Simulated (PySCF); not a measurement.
**C5H6F3Si (SMILES FC(F)C1=CC[Si](F)C1) (doublet): density, localisation and related maps**

```xyz
15

F     2.5378    0.2514   -1.2940
C     2.0221   -0.2535   -0.1363
F     2.3826   -1.5588   -0.1070
C     0.5346   -0.0650   -0.0900
C    -0.3333   -1.0672   -0.1481
C    -1.7987   -0.7806   -0.1007
Si   -1.8511    1.1310   -0.0368
F    -2.3945    1.5488    1.4525
C     0.0491    1.3519    0.0009
H     2.5418    0.2554    0.6934
H    -0.0106   -2.0951   -0.2206
H    -2.2405   -1.2244    0.7939
H    -2.2946   -1.2379   -0.9556
H     0.4743    1.9421   -0.8103
H     0.3769    1.8099    0.9367
```

Geometry: GFN2-xTB.

These are results of UKS B3LYP, pcH-1 on C F H Si, non-relativistic, mean-field spin-orbit, GIAO (PySCF), not measurements.

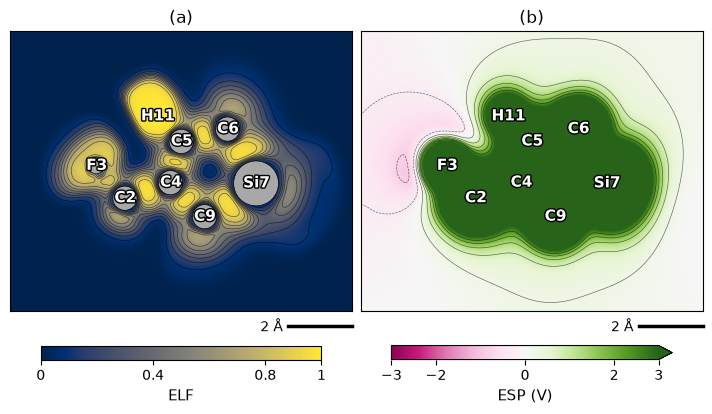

Figure 1. (a) ELF; (b) electrostatic potential on the plane of atoms C4, C5 and C6. Grey discs cover the atomic cores in the ELF map.

Interpret the plot.

Answer. Atoms in the plane: C, F, Si and H. C–C (1.33 Å): the ELF peaks at about 0.90 between the atoms: a short, multiple covalent bond. C–F (1.35 Å): the ELF peaks at about 0.85 between the atoms, as expected for a shared but strongly polarised pair. C–Si (1.91 Å): the ELF peaks at about 0.95 between the atoms, as expected for a shared electron pair. C–H (1.08 Å): the ELF climbs to about 1 towards the hydrogen, as it does in any bond to H (a covalent bond by its length). C–C (1.49 Å): the ELF peaks at about 0.95 between the atoms: a shared electron pair. The ELF also peaks beside F3, away from the bonds: non-bonding electrons, paired or unpaired. In this plane, outside the dense part of the molecule, the potential is most negative (−0.9 V) near F3.

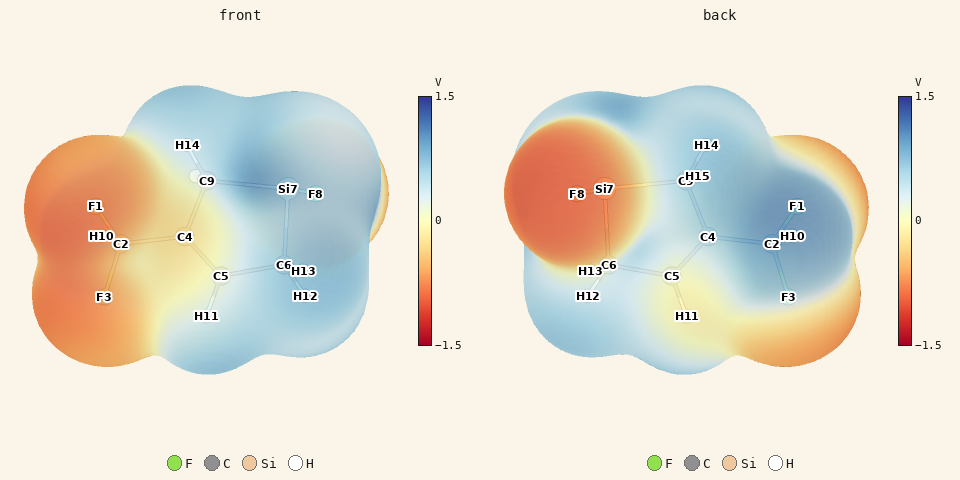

Figure 2. The electrostatic potential painted on the density surface at 0.001 e/bohr³, seen from the front and from behind; the colour scale runs from red (negative) to blue (positive).

Where is the surface potential most negative and most positive?

Answer. The most negative region (about −1.0 V) lies over F8, the most positive (about +1.0 V) over Si7 and H10.

The PySCF run behind this (15 atoms in its input) needed 2.7 min of wall time on one thread of Arm Neoverse N1, with a peak memory of 0.97 GiB. The host was shared, so the time is rough.
